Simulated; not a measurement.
## Sr: single-point calculation

The run: single-point calculation of Sr (Fm-3m, 1 atom in the cell). Method and program: DFT, PBE, all-electron PAW with datasets made for the crystal, scalar-relativistic, no spin polarisation.

It belongs to a series of runs on one base structure; here: crystal datasets. Figures and captions count atoms from 1; the log counts them from 0 in places.

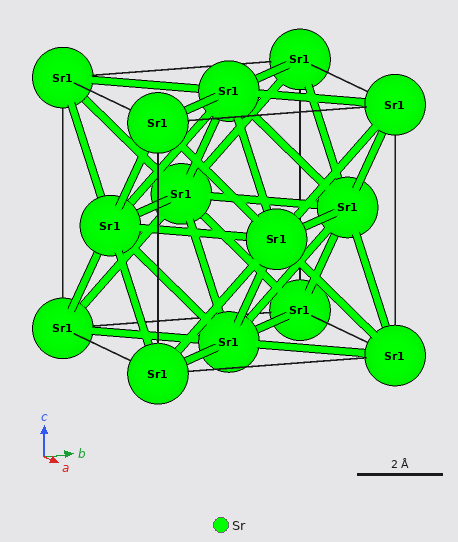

*The structure (ball-and-stick view of the cell 4 times as large as that of the calculation, set on its symmetry axes, seen slightly off an axis; atoms are numbered from 1 in the order of the input).*

Near neighbours in the crystal (not all of them lie inside the picture): Sr has 12 Sr at 4.26 Å.

**Input**
```yaml
crystal:
  lattice:
    - [0.0, 3.0147270661, 3.0147270661]
    - [3.0147270661, 0.0, 3.0147270661]
    - [3.0147270661, 3.0147270661, 0.0]
  atoms:
    - { symbol: Sr, position: [0.0, 0.0, 0.0] }
kpoints:
  mp_grid: { grid: [14, 14, 14] }
scf:
  occupations: { method: fermi_dirac, width: 0.05 }
hamiltonian:
  xc: pbe
  pseudopotentials: { kind: all_electron, datasets: crystal }
output:
  forces: true
  stress: true
  eigenvalues: true
```

Hardware: 1 thread of Arm Neoverse V2, 128 GiB of memory available, shared host.

Command:
```bash
dft run input.yaml --threads 1 --pin off --max-ram 3072MiB --backend cpu --events-out ev --progress --plain --runs-dir out
```

**Output**
```
hamiltonian.pseudopotentials.datasets: crystal makes datasets for this crystal and solves the spheres of its atoms anew in each pass: cutoff 200.0 eV, the density's 800.0 eV; recipe 0edc68a7d58e.33, for an error of 0.50 meV an atom under PBE, 0.5 meV for the cell; an energy difference from a run of another recipe may be off by several times the error for the cell, under r2SCAN by more, where some 0.1 meV an atom stays at smaller errors; Sr in spheres of 1.376 Å, 10 of its electrons in bands
Engine: dft, aarch64-unknown-linux-gnu
Pseudopotentials: kind: all_electron
Pseudopotential: Sr, paw, valence charge 10, recommended cutoff 200 eV (normal), crystal/all_electron/pbe/scalar/gaussian/Sr, Koelling and Harmon's equation, gaussian nucleus
Functional definition: PBE
  parameter kappa = 0.804
  parameter beta = 0.06672455060314922
  exchange = pbe_x(kappa = kappa, mu = beta*pi^2/3)
  correlation = pbe_c(beta = beta)
Crystal: 1 atoms, lattice volume = 54.799 Å³
Basis set: ecut = 200 eV, 339 PW (Γ), exchange–correlation on 40×40×40 points (8 copies of the dense FFT grid, shifted against one another)
Bands: 9, of which v1, the nominal top of the filled ones, is band 5 counted from 1 (4 counted from 0)
Symmetry: 48 space group operations
Space group: Fm-3m (ITA 225), of the structure as read, at distance tolerance 3.8e-5 Å
k-points: 104 of 2744
Non-local potential: Sr, projectors of the file, l = 0: 2, l = 1: 2, l = 2: 2
PAW form: soft (Blöchl's): semilocal exchange-correlation on the pseudo side does not see the compensation charge
PAW one-centre angular grid: Sr, 110 points (default); XC on its mesh's 1893 points in the sphere
Initial density: superposition of atomic densities (neutral atoms: chi_scale 0, normalization atom)
Initial wavefunctions: pseudopotential atomic-orbital guess
Functional: x = pbe(κ = 0.804, μ = 0.2195149727645171), c = pbe(β = 0.06672455060314922)
iter 1 solved again at ethr=1.85e-4 eV; its pass at ethr=1.00e-1 eV (dr2=1.85e-2 eV) is discarded
SCF iter   1: F=—  HF=-86519.100895 eV  |F-HF|=—  |Δ(HF+E_count)|=         —  Δρ=5.22e-3  dr2=1.87e-2  ethr=1.85e-4  ⟨swp⟩=5.2  Hψ=6665  notcnv=0
preconditioner: auto → none  [metal: Δε(μ)=0.017 eV  Ē_g=3.523 eV  σ=0.050 eV  W_gap=0.08  n_scr=8 (ndim 8)  ℏωp=7.1 eV  f_vac=0.000  D(μ)=1.33/eV (n_scr^D=14)  sad-step TF]
SCF iter   2: F=—  HF=-86519.105761 eV  |F-HF|=—  |Δ(HF+E_count)|=   4.87e-3  Δρ=3.47e-3  dr2=1.03e-2  ethr=1.85e-4  ⟨swp⟩=2.0  Hψ=1604  notcnv=0
iter 3 solved again at ethr=1.07e-6 eV; its pass at ethr=1.03e-4 eV (dr2=1.07e-4 eV) is discarded
SCF iter   3: F=—  HF=-86519.109319 eV  |F-HF|=—  |Δ(HF+E_count)|=   3.56e-3  Δρ=3.50e-4  dr2=9.41e-5  ethr=1.07e-6  ⟨swp⟩=3.5  Hψ=4354  notcnv=0
eigensolver tolerance schedule: the retry pair's looser diagonalisation over-reported the residual by 0.14 of it (diagonalisation noise at 0.14 of the residual, at the tolerance the schedule requests for it); recorded, not acted on — ethr = c·dr2/N_el stays at c = 1.0e-1
SCF iter   4: F=—  HF=-86519.109316 eV  |F-HF|=—  |Δ(HF+E_count)|=   3.34e-6  Δρ=7.57e-5  dr2=5.18e-6  ethr=9.41e-7  ⟨swp⟩=2.0  Hψ=1532  notcnv=0
SCF iter   5: F=—  HF=-86519.109316 eV  |F-HF|=—  |Δ(HF+E_count)|=   7.48e-7  Δρ=1.30e-5  dr2=8.94e-8  ethr=5.18e-8  ⟨swp⟩=2.3  Hψ=1533  notcnv=0
SCF iter   6: F=-86519.109316 eV  HF=-86519.109316 eV  |F-HF|=4.37e-10  |Δ(HF+E_count)|=   5.38e-9  Δρ=1.72e-6  dr2=7.74e-10  ethr=8.94e-10  ⟨swp⟩=3.5  Hψ=1875  notcnv=0
SCF 1 converged in 6 iterations: F = -86519.109317 eV  dr2 = 7.74e-10
  Residual-converged pass: ⟨swp⟩=3.7  Hψ=1759  notcnv=0  max |occ|·‖R‖ = 3.7e-6 eV (tolerance 3.7e-6 eV)  dr2=7.93e-10  dr2_onsite=3.88e-10  max |Δocc| = 3.4e-9
  greatest PAW one-centre occupation: 0.987 electrons in one spin orbital (limit 2), on the Sr atom at site 0 (counted from 0), in its partial waves of l = 0
```

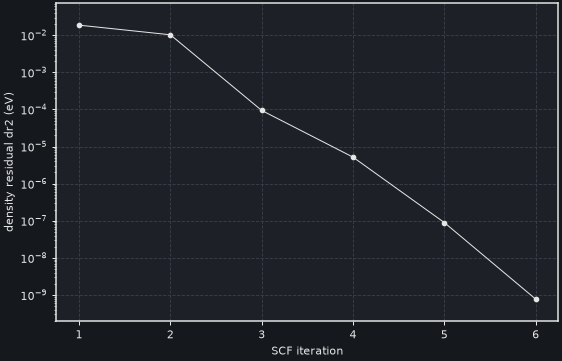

*Convergence of the self-consistent field: density residual dr2 against the SCF iteration.*

The residual falls at every step.

```
SCF converged after 6 iterations
Free energy (F): -86519.109317 eV
Harris-Foulkes:  -86519.109317 eV  (|F-HF|=4.37e-10)
Internal energy: -86519.098418 eV  (E = F + TS)
E sigma→0 (E₀):  -86519.103867 eV
Entropy (-TS):   -0.010899 eV (-10.899 meV/atom)
Past the cutoff: the bands carry plane waves up to 1.75 times it, of which those up to 1.5 times it add -0.000212 eV an atom, each by itself; the spheres take 0.000267 eV an atom off the energy for waves past 1.75 times it
By the cutoff:   a pressure is off by up to 0.005 GPa (1.2 times the spheres' own share and the shells' term, over an atom's volume, and 0.004 GPa: a bound that held against runs at twice the plane waves)
Past the cutoffs: a stress includes 0.0010 GPa for waves and charges beyond them, in addition to the slope of what the spheres take
In the spheres:  the bands' charges fall short by 4.8e-6 e at most (sound up to 1e-3)
Fermi energy:    6.001019 eV
--- Per-component energies (eV) ---
  E_band       = -127.019995
  E_kinetic    = 148.465644
  E_local      = -519.632595  (includes V_loc(G=0)·N_el)
  E_nonlocal   = 47.774521
  E_hartree    = 220.536897
  E_xc         = -79.293251
  E_vxc        = -102.725136  (∫ρ·V_xc dr)
  E_paw        = -86876.316132  (= ΣΔE_a)
  E_vpaw       = -1228.824894  (= ΣTr[D̂ρ^β])
  E_ewald      = -547.482301
  E_smearing   = -0.010899  (= −TS)
  E_closure    = 1086.848799  (closes the sum)
  Σ components = -86519.109317   (vs F -86519.109317, Δ=0.00e0)
  The terms above E_closure are by the made datasets' own strengths, without shells solved beside the bands.
--- Forces (eV/Å), atoms counted from 1 ---
  atom   1  Sr    -0.00000000     0.00000000     0.00000000
  max |Σ_I F_I| component: 1.80e-33 eV/Å
--- Stress (GPa, compression-positive) ---
        0.007487      -0.000000       0.000000
       -0.000000       0.007487       0.000000
       -0.000000      -0.000000       0.007487
  P = ⅓ Tr σ = 0.0075 GPa (0.075 kbar)
--- Band table (eV; the first three rows and the last of 104) ---
  k-point 0: bands = ["-30.5906", "-12.4792", "-12.4792", "-12.4792", "2.3433", "8.3479", "8.3479"]
  k-point 1: bands = ["-30.5899", "-12.4893", "-12.4806", "-12.4806", "2.4259", "8.2152", "8.3875"]
  k-point 2: bands = ["-30.5879", "-12.5175", "-12.4844", "-12.4844", "2.6678", "7.8846", "8.4772"]
  k-point 103: bands = ["-30.5718", "-12.6220", "-12.5965", "-12.5535", "6.0055", "6.5545", "6.7066"]
```

**Summary**

```csv
quantity,value
outcome,converged
space group (tolerance 0.01 Å),Fm-3m (225)
electrons in bands (core shells apart),10
free energy,−86519.1093 eV
Fermi energy,6.001 eV
pressure,0.01 GPa
largest force (length of the vector),under 0.001 eV/Å
wall time,4.9 s
peak memory,0.33 GiB
```
